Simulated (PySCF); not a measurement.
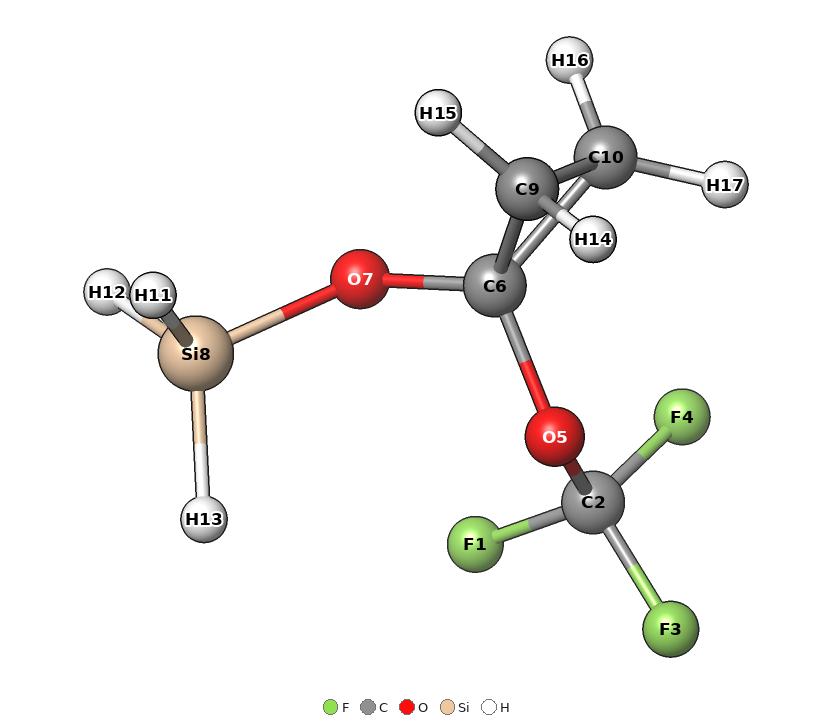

The computed structure is the end point of a GFN2-xTB optimisation. No frequency run is at hand to confirm it as a minimum. Electric field gradients from the ground-state density, PBE0/pcSseg-1 (PySCF 2.14.0), non-relativistic apart from any core potentials.

Give the largest field-gradient component, the quadrupole coupling constant and the asymmetry for 17O at O5 (Q = −25.6 mb), 17O at O7 (Q = −25.6 mb).

```tsv
atom	V_zz (a.u.)	e²qQ/h (MHz)	η
O5	1.879	−11.30	0.83
O7	1.725	−10.38	0.33
```

The geometry is semi-empirical. Around Si such bond lengths and angles can be off by a tenth of an ångström or more and by several degrees, and values that hang on the shape move with them.

Run time: the PBE0/pcSseg-1 NMR shielding run behind this (17 atoms in its input) took 51 s (wall time) on one thread of Arm Neoverse V1, with a peak memory of 0.94 GiB. The host was shared, so the time is rough.
